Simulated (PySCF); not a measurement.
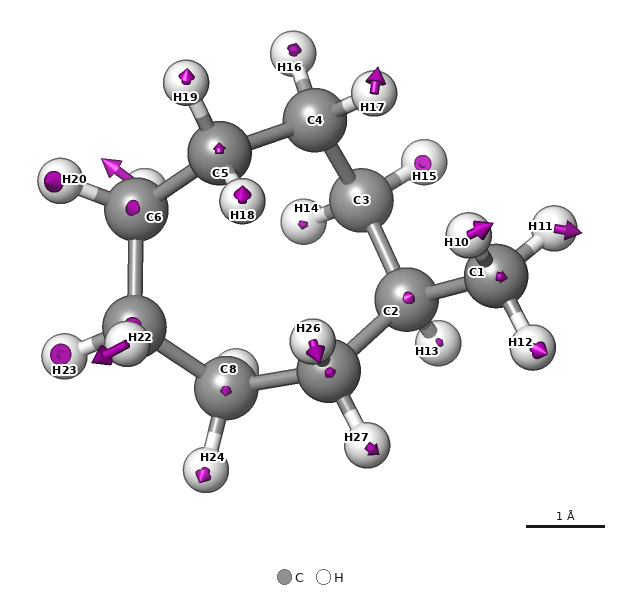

A relaxation of C₉H₁₈. The starting structure is drawn; purple arrows show the displacements, magnified 10 times. The two geometries are superimposed by the best rigid fit.

A ball-and-stick model, seen face on.

The start comes from GFN2-xTB.

These are results of PBE0-D3(BJ)/def2-SVP geometry optimisation, gas phase (PySCF), not measurements. 

Atoms of which element are displaced furthest, and by how much?

Hydrogen: up to 0.072 Å, against 0.031 Å for carbon.

What happened in the run?

The energy falls by 6.29 kJ/mol in 3 geometry steps. Largest force component: 0.73 eV/Å at the start, 0.0084 eV/Å at the end. The largest move after the best rigid fit is that of an H atom, 0.072 Å. By element the largest moves are H 0.072 Å, C 0.031 Å. Near-neighbour distances that change, for instance: C–H 1.089 → 1.102 Å. The run took roughly 110 core-seconds on a shared host.
